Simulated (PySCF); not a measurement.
## Run report: ZnBrF, single-point calculation

The run: single-point calculation of ZnBrF. Method and program: M06-2X/def2-TZVPP, RKS (PySCF 2.14.0).

The geometry was optimised with PBE0-D4/def2-TZVP.

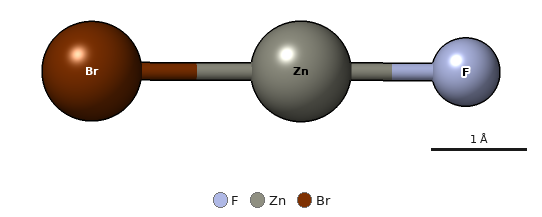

**Figure 1.** The input geometry (ball-and-stick view, seen on its broad side). Sticks mark near contacts. Bond lengths as drawn: Br–Zn 2.21 Å and F–Zn 1.74 Å.

## Results in brief

| quantity | value |
| --- | --- |
| outcome | converged |
| total energy | −4453.512175 hartree |
| basis functions | 143 |
| HOMO | −10.13 eV |
| LUMO | −1.18 eV |
| dipole moment | 1.00 D |
| hardware | 1 thread of Intel Xeon (Granite Rapids), 32 GiB of memory available, shared host |
| wall time | 21 s |
| peak memory | 0.96 GiB |

## The input (job.py)
```python
from pyscf import gto, dft

mol = gto.M(
    atom=[
    ('F', (-1.520606, 0.798476, -0.767184)),
    ('Zn', (-0.116727, 0.034364, -0.073452)),
    ('Br', (1.666919, -0.929968, 0.805824)),
],
    max_memory=1860,
    verbose=3,
    basis='def2-tzvpp',
    spin=0,
)

mf = dft.RKS(mol, xc='m06-2x')
mf.conv_tol = 1e-10
mf.grids.level = 5
mf.kernel()
if not mf.converged:
    mf = mf.newton().run(mf.mo_coeff, mf.mo_occ)

e_final = mf.e_tot
print('E = %.10f Eh' % e_final)
```

Launched with:
```bash
OMP_NUM_THREADS=1 python job.py
```

## The program's output
```
[file] SyntaxWarning: invalid escape sequence '\W'
  S = {(paw_set(r)[0], bool(re.search(r"spin_orbit\W+true|paw_fr", str((r.get("files") or {}).get("input") or "")) or re.search("(?i)spin.orbit\W+(value\W+)?(true|yes)|value\W+spin-orbit", json.dumps(r.get("inputs"), default=str)))) for r in records}
converged SCF energy = -4453.5121747247
E = -4453.5121747247 Eh
```

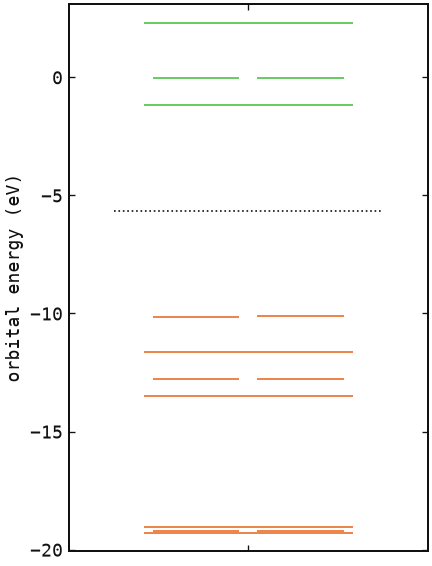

**Figure 2.** Orbital energies near the frontier; the dotted line parts filled from empty levels, and levels within 0.02 eV of each other stand side by side. Highest filled −10.13 eV, lowest empty −1.18 eV, 8.95 eV apart.
